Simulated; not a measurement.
# K on the Co(0001) surface

K atoms on one face of a Co(0001) slab of four planes, one for every four atoms of the outermost plane. The atoms were relaxed with PBE. Deeper planes are drawn paler.

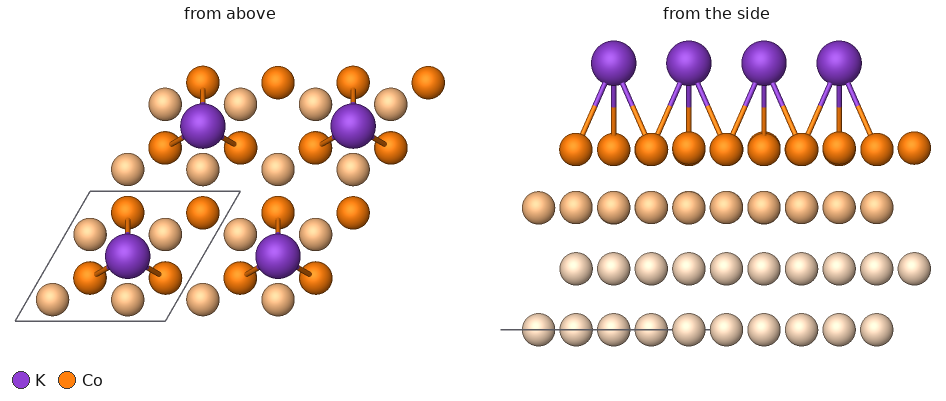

Each K sits in a hollow between three atoms, 2.87 Å above the outermost plane of Co, with K–Co distances of 3.23 Å. No atom of the second plane lies below it, which makes it the fcc hollow. Whether another site would be lower in energy isn't told by this run.

The run (relaxation of atoms and DOS, PBE, spin-polarised, KCo16, 17 atoms, k-mesh 6×6×1, cutoff 420 eV) took 6.3 min on 4 threads of Arm Neoverse V1, shared host.
